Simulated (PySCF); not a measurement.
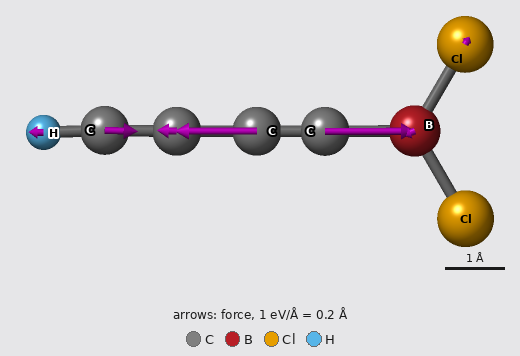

Starting geometry of C$_{4}$HBCl$_{2}$ with the computed forces as purple arrows. Style: ball-and-stick. Shown face on.

The start comes from GFN2-xTB. Its atoms were then displaced at random by about 0.01 Å.

All numbers below come from PBE0-D3(BJ)/def2-SVP geometry optimisation, gas phase (PySCF 2.14.0, density-fitted response routines). 

Q: Is this structure relaxed? If not, where do the atoms go?

A: It isn't relaxed: the largest force vector, on a C atom, is 7.72 eV/Å. The final displacements follow the starting forces only in part (cosine between the two patterns 0.58). Over 9 geometry steps the energy falls by 0.259 eV. The largest move after the best rigid fit is that of the H atom, 0.042 Å. Largest moves by element: H 0.042 Å, Cl 0.038 Å, C 0.037 Å, B 0.014 Å. Some distances before and after: C–C 1.165 → 1.226 Å, B–Cl 1.717 → 1.747 Å, C–H 1.046 → 1.075 Å, B–C 1.533 → 1.509 Å. Among the angles between lasting bonds that change: C–C–H 177.1° → 179.4°. The run took 48 s on 1 thread of Arm Neoverse V1, with other jobs on the host.
